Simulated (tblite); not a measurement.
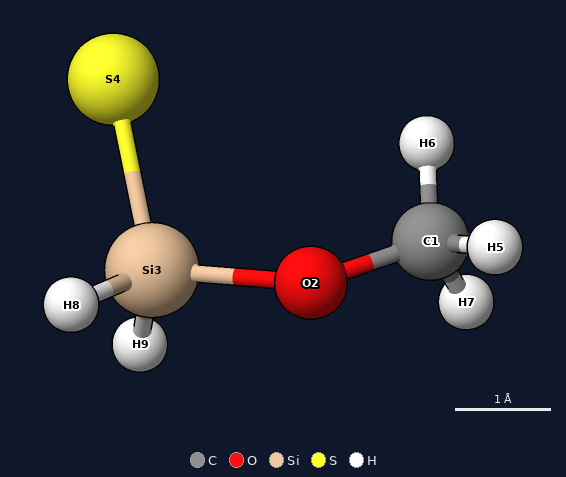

*The structure as given in the input (ball-and-stick view, seen at a tilt; atoms are numbered from 1 in the order of the input).*

Bond lengths as drawn: C–H 1.09 Å, C–O 1.40 Å, H–Si 1.45 to 1.46 Å, O–Si 1.86 Å and S–Si 2.14 Å.

**Run report: CH$_{5}$OSSi, energy and gradient calculation**

- system: CH$_{5}$OSSi, multiplicity 2
- method: GFN1-xTB, R-SCC (tblite 0.8.0)

A bond length was changed on purpose from its optimised value.

The input (run.py)
```python
# GFN1-xTB energy and gradient
import json
import numpy as np
from tblite.interface import Calculator

symbols = ["C", "O", "Si", "S", "H", "H", "H", "H", "H"]
numbers = np.array([6, 8, 14, 16, 1, 1, 1, 1, 1])
positions = np.array([  # bohr
    [-1.848447, 2.281708, 0.946558],
    [0.294484, 1.585722, -0.434397],
    [1.653662, -1.559912, -1.173142],
    [2.061219, -3.786255, 2.167629],
    [-1.733230, 4.306871, 1.309102],
    [-1.928911, 1.269968, 2.744878],
    [-3.564621, 1.876627, -0.129301],
    [4.116749, -0.839038, -2.117967],
    [0.062569, -3.083939, -2.831509],
])

calculator = Calculator("GFN1-xTB", numbers, positions, charge=0, uhf=1)
calculator.set("verbosity", 0)
calculator.set("accuracy", 0.1)
wfn = calculator.singlepoint()

print(f"Energy: {wfn.get('energy'):.8f} Eh")
eps = np.atleast_2d(wfn.get("orbital-energies")) * 27.211386
occ = np.atleast_2d(wfn.get("orbital-occupations"))
filled = occ.sum(axis=0) if eps.shape[0] == 1 else occ[0]
homo = np.nonzero(filled > 0.5)[0].max()
print("  MO   occupation   energy/eV")
for i in range(max(0, homo - 4), min(eps.shape[1], homo + 5)):
    print(f"{i + 1:4d} {filled[i]:10.4f} {eps[0, i]:12.4f}")
mu = wfn.get("dipole") * 2.541746
print(f"dipole: {np.linalg.norm(mu):.4f} D, components " + " ".join(f"{c:.4f}" for c in mu))
q = wfn.get("charges")
g = wfn.get("gradient")
print("atom     charge      dE/dx        dE/dy        dE/dz   (Eh/bohr)")
for i, s in enumerate(symbols):
    print(f"{s:<2}{i + 1:<3} {q[i]:9.4f} {g[i, 0]:12.7f} {g[i, 1]:12.7f} {g[i, 2]:12.7f}")
print(f"gradient norm {np.linalg.norm(g):.6f} Eh/bohr")
out = {k: np.asarray(wfn.get(k)).tolist() for k in ("energy", "gradient", "charges", "dipole", "orbital-energies", "orbital-occupations")}
out.update(symbols=symbols, positions=(positions * 0.529177210903).tolist())
json.dump(out, open("results.json", "w"))
```

Launch command:
```bash
python run.py
```

Output
```
Energy: -15.10203447 Eh
  MO   occupation   energy/eV
   9     2.0000     -12.6957
  10     2.0000     -12.4841
  11     2.0000     -12.0659
  12     1.8378     -11.5586
  13     1.1622     -11.4737
  14     0.0000      -4.9980
  15     0.0000      -4.5976
  16     0.0000      -3.7321
  17     0.0000      -2.8024
dipole: 1.5473 D, components -1.2366 -0.2763 -0.8881
atom     charge      dE/dx        dE/dy        dE/dz   (Eh/bohr)
C 1      0.1867    0.0018090   -0.0047408    0.0002612
O 2     -0.4585   -0.0313790    0.0727867    0.0212630
Si3      0.3898    0.0155515   -0.0372580   -0.0400667
S 4     -0.1130    0.0035990   -0.0158163    0.0239303
H 5      0.0232    0.0019464   -0.0040672   -0.0021108
H 6      0.0187    0.0018485    0.0001136   -0.0032873
H 7      0.0162    0.0033922   -0.0009195   -0.0002866
H 8     -0.0292    0.0052969   -0.0024564    0.0016829
H 9     -0.0338   -0.0020643   -0.0076420   -0.0013861
gradient norm 0.104807 Eh/bohr
```

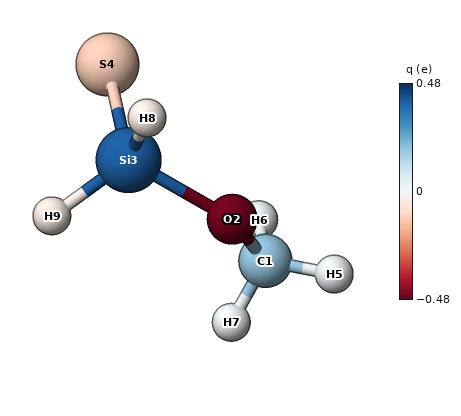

*Mulliken charges, as the colour of each atom (ball-and-stick view, seen at a tilt; atoms are numbered from 1 in the order of the input).*

By element: C +0.19, O −0.46, Si +0.39, S −0.11 and H −0.03 to +0.02 e.

Results in brief

```json
{"quantity": "outcome", "value": "converged"}
{"quantity": "total energy", "value": "−15.102034 hartree"}
{"quantity": "basis functions", "value": "36"}
{"quantity": "largest force", "value": "4.220 eV/Å"}
{"quantity": "dipole moment", "value": "1.55 D"}
{"quantity": "hardware", "value": "1 thread of Intel Xeon @ 2.50GHz (Skylake/Cascade Lake), 189 GiB of memory available, shared host"}
{"quantity": "wall time", "value": "0.81 s"}
{"quantity": "peak memory", "value": "0.066 GiB"}
```

Also noted for this run: no spin polarisation.
